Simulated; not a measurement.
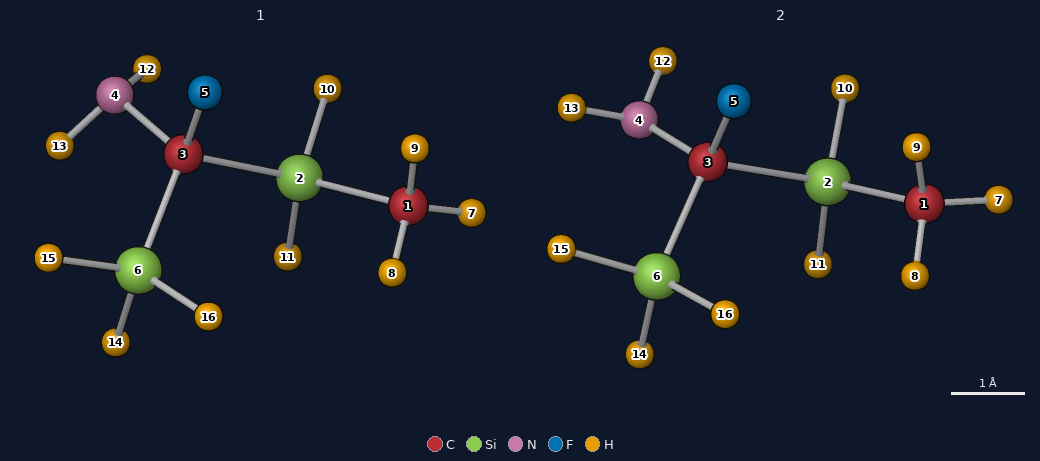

Two geometries of C₂H₁₀FNSi₂, drawn at one scale. One is the start of a relaxation, the other its converged end. Style: ball-and-stick. Shown from a free direction.

Computed with RKS LDA/def2-SVP. Settings: no spin polarisation; force threshold 0.015 eV/Å; at most 40 steps.

Q: Which geometry has the lower energy?

A: Structure 2 is the relaxed one. The run was meant to prepare an end point of a later path (inversion) calculation, from a guessed geometry; whether the relaxed structure still is that end point isn't judged here. After 11 geometry steps the energy has fallen by 90.4 kJ/mol. The largest force component goes from 5.3 to 0.014 eV/Å. The atom that moves furthest after the best rigid fit is H13 (0.77 Å). Largest moves by element: H 0.77 Å, N 0.38 Å, C 0.20 Å, Si 0.19 Å, F 0.19 Å. Near-neighbour distances that change, for instance: C3–N4 1.497 → 1.387 Å, C3–F5 1.371 → 1.446 Å, C3–Si6 1.827 → 1.896 Å, N4–H12 0.967 → 1.029 Å. Bond angles that change, for instance: C3–N4–H13 104.7° → 116.1°, N4–C3–F5 102.7° → 113.6°, C1–Si2–H10 104.9° → 111.6°. Cost: 15 s on 2 threads of Intel(R) Xeon(R) 6975P-C (Granite Rapids), with other jobs on the host, peak memory 0.2 GiB.
